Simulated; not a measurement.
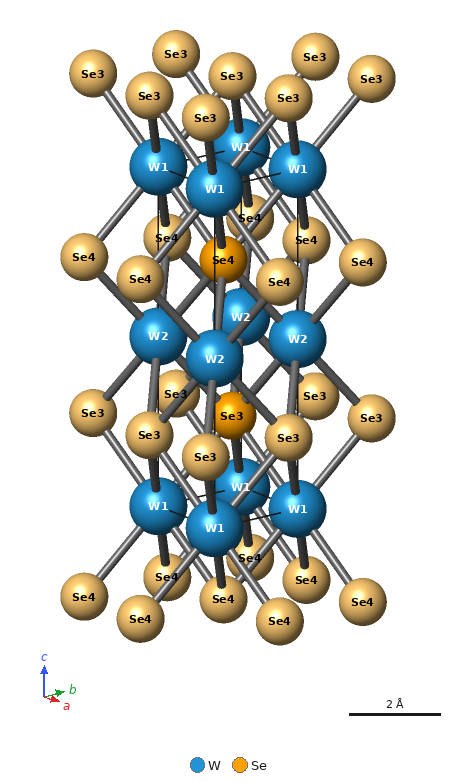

**Figure 1.** The structure as given in the input (ball-and-stick view of the cell of the calculation, seen slightly off an axis; neighbours outside the cell are drawn fainter; atoms are numbered from 1 in the order of the input). An atom can appear more than once, as a periodic image. Near neighbours in the periodic cell (some may lie outside the picture): W has 6 Se at 2.62 Å; Se has 6 W at 2.62 Å.

# Run report: WSe, single-point calculation (part 1 of 3)

WSe (P6₃/mmc, 4 atoms in the cell), computed with DFT PBEsol+U, scalar-relativistic, plane waves, PAW, Ueff = 6 eV on W d, spin-polarised.

The structure was built on a prototype by a generator; it need not be a known phase. It belongs to a series of runs on one base structure; here: large parallel starting moments. Figures and captions count atoms from 1; the log counts them from 0 in places.

## Input file
```yaml
crystal:
  lattice:
    - [3.1036815592, 0.0, 0.0]
    - [-1.5518407796, 2.6878670756, 0.0]
    - [0.0, 0.0, 7.6369321866]
  atoms:
    - { symbol: W, position: [0.0, 0.0, 0.0], spin: 2.5 }
    - { symbol: W, position: [0.0, 0.0, 0.5], spin: 2.5 }
    - { symbol: Se, position: [0.3333333333, 0.6666666667, 0.25] }
    - { symbol: Se, position: [0.6666666667, 0.3333333333, 0.75] }
basis:
  ecutwfc: 420
kpoints:
  mp_grid: { grid: [18, 18, 6] }
hamiltonian:
  xc: pbesol
  hubbard: { sites: [{ species: W, l: d, u_eff: 6.0 }] }
scf:
  occupations: { method: gaussian, width: 0.05 }
output:
  forces: true
  stress: true
  eigenvalues: true
  populations: true
  write_density: true
  write_potential: true
  elf: true
  volumetric_format: npy
magnetization:
  spin_polarized: true
```

Machine: 1 thread of Arm Neoverse V2, 128 GiB of memory available, shared host.

Run as:
```bash
dft run input.yaml --threads 1 --pin off --max-ram 2560MiB --backend cpu --events-out ev --progress --plain --runs-dir out
```

## Output
```
W: projections on atomic orbitals take those of the free atom [Kr 4d10 4f14] 5s2 5p6 5d4 6s2, of charge +0.00 (hamiltonian.pseudopotentials.projection_atoms); the dataset's partial waves leave at most 6.5e-5 of an orbital's norm unspanned inside its sphere
Se: projections on atomic orbitals take those of the free atom [Ar] 3d10 4s2 4p4, of charge +0.00 (hamiltonian.pseudopotentials.projection_atoms); the dataset's partial waves leave at most 2.3e-6 of an orbital's norm unspanned inside its sphere
Engine: dft, aarch64-unknown-linux-gnu
Pseudopotentials: kind: paw
Pseudopotential: W, paw, valence charge 14, recommended cutoff 420 eV (normal), W.paw
Pseudopotential: Se, paw, valence charge 16, recommended cutoff 420 eV (normal), Se.paw
Functional definition: PBEsol
  exchange = pbesol_x
  correlation = pbesol_c
Crystal: 4 atoms, lattice volume = 63.709 Å³
Basis set: ecut = 420 eV, 1249 PW (Γ), exchange–correlation on 48×48×108 points (8 copies of the dense FFT grid, shifted against one another)
Bands: 39, of which v1, the nominal top of the filled ones, is band 30 counted from 1 (29 counted from 0)
Symmetry: 24 space group operations
Space group: P63/mmc (ITA 194), of the structure as read, at distance tolerance 4.0e-5 Å
Magnetic group: BNS 194.263 (UNI 1493), of the structure as read, at distance tolerance 4.0e-5 Å
k-points: 148 of 1944
Non-local potential: W, projectors of the file, l = 0: 3, l = 1: 2, l = 2: 2, l = 3: 1
Non-local potential: Se, projectors of the file, l = 0: 2, l = 1: 2, l = 2: 3, l = 3: 1
PAW form: soft (Blöchl's): semilocal exchange-correlation on the pseudo side does not see the compensation charge
PAW frozen core: W, regenerated for the run's functional, and the local potential with it (the file was generated under x = pbe(κ = 0.804, μ = 0.2195149727645171), c = pbe(β = 0.06672455060314922))
PAW frozen core: Se, regenerated for the run's functional, and the local potential with it (the file was generated under x = pbe(κ = 0.804, μ = 0.2195149727645171), c = pbe(β = 0.06672455060314922))
PAW one-centre angular grid: W, 590 points (default); XC on 64 Gauss nodes
PAW one-centre angular grid: Se, 590 points (default); XC on 64 Gauss nodes
Initial density: superposition of atomic densities (chi_scale 0.1, normalization cell)
Starting moments: Σ|m| = 5 μB on 2 of 4 sites
Initial wavefunctions: pseudopotential atomic-orbital guess
Functional: x = pbesol(κ = 0.804, μ = 0.12345679012345678), c = pbesol(β = 0.046)
iter 1 solved again at ethr=4.88e-4 eV; its pass at ethr=3.10e-3 eV (dr2=2.93e-1 eV) is discarded
```

Time and hardware: the PBEsol+U single point behind this (4 atoms in its input) took 7.1 min (wall time) on one thread of Arm Neoverse V2. The machine was shared with other jobs. The program was a development build.
